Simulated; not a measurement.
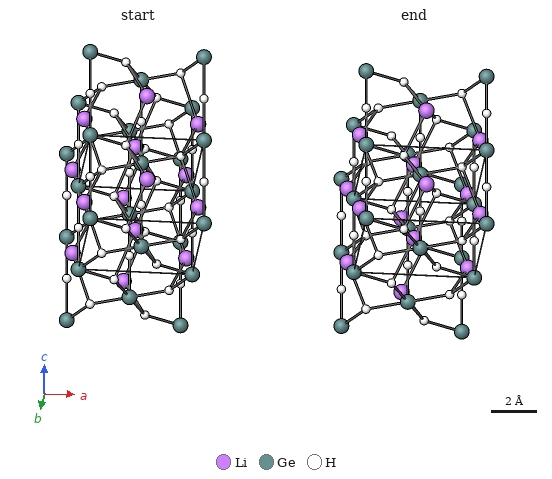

The structure of solid LiGeH3 (a generated structure, set up in P4/mbm) before (left) and after (right) a relaxation, at one scale.

The picture is a ball-and-stick view of the cell of the calculation, repeated 1 × 2 × 2 with one cell outlined, seen from a free direction.

Level of theory: DFT PBE, scalar-relativistic, plane waves, PAW. (plane-wave cutoff 420 eV; k-point mesh 8 × 8 × 10; occupations gaussian; smearing width 0.1 eV; no spin polarisation; cell and atoms relaxed; force threshold 0.01 eV/Å; at most 80 steps)

What changed between the two?

Answer. The atoms keep their places relative to the cell (all moves are under 0.005 Å). The volume changes by −0.9 %, with a = b 5.083 → 5.380 Å (+5.8 %), c 4.136 → 3.659 Å (−11.5 %). Among the contacts that change: Ge–H 2.068 → 1.829 Å, H–Li 2.400 → 2.240 Å, Ge–H 1.888 → 1.997 Å. The space group stays P4/mbm (No. 127). After 8 accepted moves (11 points after the start) the energy has fallen by 19.2 meV per atom. The largest force component goes from 0.031 to 0.00029 eV/Å. Pressure: −0.26 GPa at the start and 0.00 GPa at the end. The line search rejected the trial step at point 5 of the run, counted from 0. The SCF was repeated twice at an unchanged geometry on a basis and grid sized afresh for the cell, which shifted the energy by 0.5 meV per atom at most. Cost: 3.4 min on 1 thread of Arm Neoverse V1 (shared host), peak memory 0.5 GiB.
